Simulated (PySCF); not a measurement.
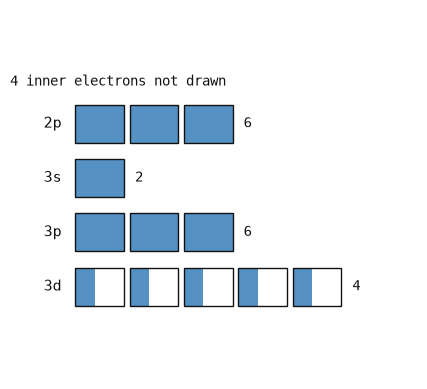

The outer shells of the nominal configuration: a box for each of the 2l + 1 orbitals, shaded by the share of the shell that is filled, with the electron count at the right.

# Atomic calculation for V⁺

V⁺, configuration 1s2 2s2 2p6 3s2 3p6 3d4, multiplicity 5. Level asked for: unrestricted B97-3, def2-QZVPPD, non-relativistic, point nucleus (PySCF).

The input:
```python
from pyscf import gto, scf, dft, mp, cc
import basis_set_exchange as bse
mol = gto.M(atom="V 0 0 0", charge=1, spin=4, symmetry="D2h",
            basis=gto.basis.parse(bse.get_basis("def2-QZVPPD", elements=["V"], fmt="nwchem")))
mf = dft.UKS(mol, xc="HYB_GGA_XC_B97_3")
mf.irrep_nelec = {'Ag': (4, 3), 'B1g': (1, 0), 'B2g': (1, 0), 'B3g': (1, 0), 'B1u': (2, 2), 'B2u': (2, 2), 'B3u': (2, 2)}
mf.kernel()
```

The script is an equivalent of what the driver set up; the driver started from orbitals of its own, so the log can be shorter than this script's would be, and it computed the properties (radii, ⟨L²⟩, response) afterwards. It held the occupations shell by shell, which the script's counts by irreducible representation don't always enforce.

Hardware: 1 CPU thread, shared host.

Output (extracts):
```
damping factor = 0
level_shift factor = 0
DIIS = <class 'pyscf.scf.diis.CDIIS'>
diis_start_cycle = 1
diis_space = 10
diis_damp = 0
SCF conv_tol = 1e-09
SCF conv_tol_grad = None
number electrons alpha = 13  beta = 9
XC functionals = HYB_GGA_XC_B97_3
    T. W. Keal and D. J. Tozer.,  J. Chem. Phys. 123, 121103 (2005)
cycle= 1 E= -943.555732436664  delta_E= -0.00699  |g|= 0.0207  |ddm|= 0.106
cycle= 2 E= -943.555797585554  delta_E= -6.51e-05  |g|= 0.0157  |ddm|= 0.0242
cycle= 3 E= -943.555882569313  delta_E= -8.5e-05  |g|= 0.00474  |ddm|= 0.0143
cycle= 4 E= -943.55592010655  delta_E= -3.75e-05  |g|= 0.00172  |ddm|= 0.0111
cycle= 5 E= -943.555951210514  delta_E= -3.11e-05  |g|= 0.00177  |ddm|= 0.0105
cycle= 6 E= -943.555820100935  delta_E= 0.000131  |g|= 0.00203  |ddm|= 0.0453
cycle= 7 E= -943.555621015112  delta_E= 0.000199  |g|= 0.00507  |ddm|= 0.0763
cycle= 8 E= -943.553157972  delta_E= 0.00246  |g|= 0.0724  |ddm|= 0.316
cycle= 9 E= -943.554581224645  delta_E= -0.00142  |g|= 0.0435  |ddm|= 0.107
cycle= 10 E= -943.55412026549  delta_E= 0.000461  |g|= 0.0538  |ddm|= 0.0488
[... 86 cycles left out ...]
cycle= 47 E= -943.555316856061  delta_E= -8.44e-05  |g|= 0.0161  |ddm|= 0.0251
cycle= 48 E= -943.555383421557  delta_E= -6.66e-05  |g|= 0.00598  |ddm|= 0.0136
cycle= 49 E= -943.555388457361  delta_E= -5.04e-06  |g|= 0.00374  |ddm|= 0.00473
cycle= 50 E= -943.555396156186  delta_E= -7.7e-06  |g|= 0.00437  |ddm|= 0.00528
cycle= 51 E= -943.555405448296  delta_E= -9.29e-06  |g|= 0.00452  |ddm|= 0.00554
cycle= 52 E= -943.55541971917  delta_E= -1.43e-05  |g|= 0.00533  |ddm|= 0.00996
cycle= 53 E= -943.555437817978  delta_E= -1.81e-05  |g|= 0.00615  |ddm|= 0.0124
cycle= 54 E= -943.555408947932  delta_E= 2.89e-05  |g|= 0.0036  |ddm|= 0.0253
cycle= 55 E= -943.555374381007  delta_E= 3.46e-05  |g|= 0.00407  |ddm|= 0.0194
cycle= 56 E= -943.
```

What the run reported:

- outcome: not converged
- total energy: −943.555575 hartree
- kinetic energy: 942.030880 hartree
- ⟨S²⟩: 6.001
- ⟨L²⟩: 6.05
- SCF iterations: 170
- CPU time: 48 s (integrals apart)

What went wrong:

The run did not meet its convergence test in 170 iterations, so its last values are not results.
